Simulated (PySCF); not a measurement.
```xyz
12
charge 0, multiplicity 1
Br   -2.5148    1.8477   -0.5545
Si   -1.8672    0.0780    0.5544
N    -0.3853   -0.1704   -0.0862
C     0.6868   -0.8211    0.5684
C     1.7993   -0.5944   -0.1876
N     1.4794    0.0796   -1.2452
C     0.2682    0.3269   -1.2530
H    -2.5777   -1.1522    0.4810
H    -2.0106    0.0122    1.9749
H     0.4280   -1.3801    1.5599
H     2.8103   -0.7376    0.2402
H    -0.2027    0.9548   -1.8926
```

Geometry: a frame of a GFN2-xTB molecular-dynamics simulation, not a minimum.

Describe the molecule in this file.

Formula C₃H₅BrN₂Si. SMILES: `Br[SiH2]n1ccnc1`. Independent rings (smallest set): 1 of 5 members, 1 of them aromatic. Among its groups: Si–H bond, Si–N bond. Coordination, clear cases only: 1 N trigonal planar; 2 C trigonal planar; 1 N bent.

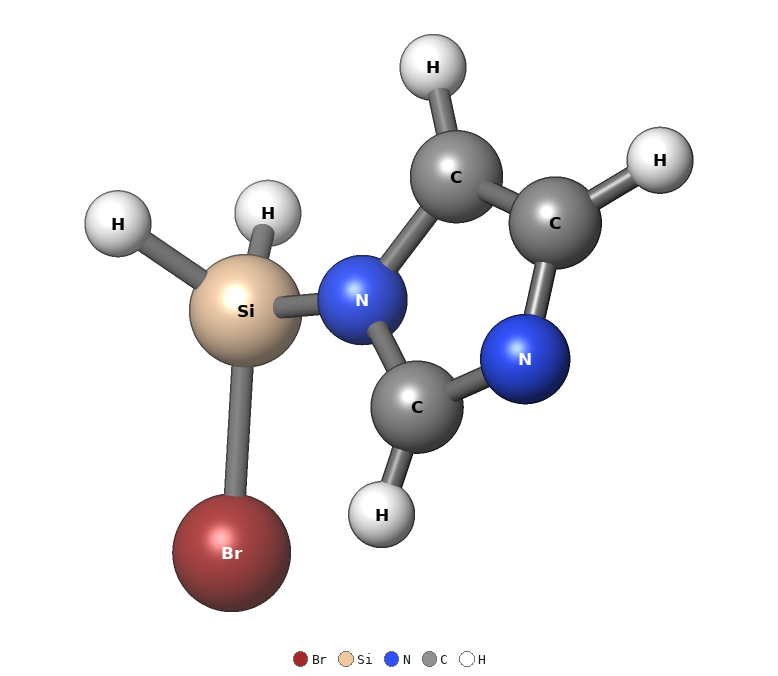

Timing: the PBE0/pcSseg-1 NMR shielding run behind this (12 atoms in its input) took 58 s of wall time on one thread (processor not recorded).
